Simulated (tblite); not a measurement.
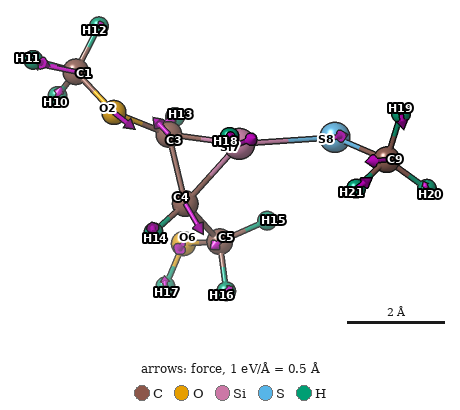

Starting geometry of C5H12O2SSi with the computed forces as purple arrows. The picture is a ball-and-stick view, seen at a tilt.

These are results of GFN2-xTB geometry optimisation, gas phase (tblite), not measurements. 

Q: What follows when this structure is relaxed?

A: It isn't relaxed: the largest force vector, on C1, is 2.05 eV/Å. The final displacements have little in common with the starting forces (cosine between the two patterns 0.11). H10 moves most after the best rigid fit: 1.20 Å. By element the largest moves are H 1.20 Å, O 0.71 Å, S 0.65 Å, C 0.32 Å, Si 0.24 Å. Among the contacts that change: C3–Si7 1.845 → 1.890 Å, C1–H11 1.130 → 1.088 Å, C1–O2 1.364 → 1.404 Å, C9–H21 1.115 → 1.085 Å. Bond angles that change, for instance: C5–C4–Si7 112.4° → 123.8°, C3–C4–H14 119.2° → 111.7°, Si7–S8–C9 106.4° → 100.1°. Among other motions, torsion angles change about C5–O6 by about 60°, O2–C3 by about 60°, S8–C9 by about 40°. After 145 geometry steps the energy has fallen by 15.9 kcal/mol. The run took 4.7 s on 1 thread of Intel(R) Xeon(R) Processor @ 2.50GHz (shared host).
